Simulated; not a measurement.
# Ir/LiH/CoFe, plane by plane

A film of LiH between Ir and CoFe, with empty space beyond the electrodes. The atoms were relaxed with PBE.

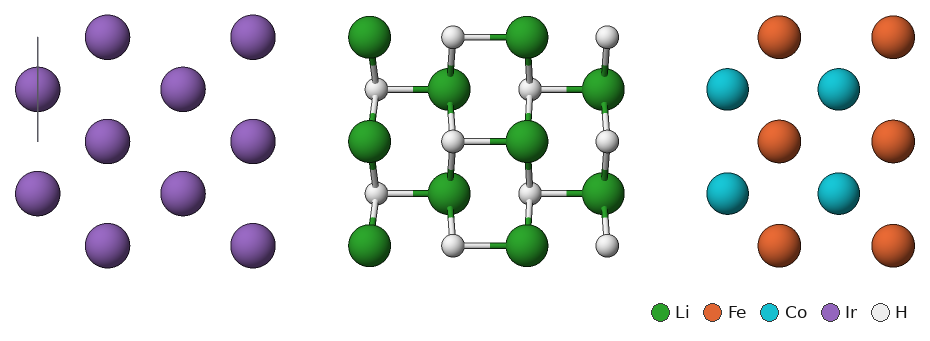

LiH has the rock-salt structure here. Left to right the picture shows four planes of Ir, four planes that hold Li and H, and four planes of CoFe. From its first to its last plane the LiH film measures 6.10 Å. Next to it the electrodes' nearest planes stand 3.15 Å away on the left and 3.21 Å on the right. The film's planes are no longer flat: the atoms of one plane differ in height by up to 0.18 Å. To share one net in the plane, the materials are stretched (+) or compressed (−) along the interface: LiH by −3.5 % and CoFe by −3.6 %.

| plane | atoms | distance to the next (Å) |
| --- | --- | --- |
| 1 | 1 Ir | 1.83 |
| 2 | 1 Ir | 1.98 |
| 3 | 1 Ir | 1.84 |
| 4 | 1 Ir | 3.15 |
| 5 | 1 H and 1 Li | 2.05 |
| 6 | 1 H and 1 Li | 2.03 |
| 7 | 1 H and 1 Li | 2.02 |
| 8 | 1 H and 1 Li | 3.21 |
| 9 | 1 Co | 1.36 |
| 10 | 1 Fe | 1.56 |
| 11 | 1 Co | 1.43 |
| 12 | 1 Fe |  |

Run time: 3.8 min on 4 threads of Arm Neoverse V1, shared host (relaxation of atoms, PBE, spin-polarised, Li2FeCoH2Ir2, 16 atoms, k-mesh 8×8×1, cutoff 420 eV).
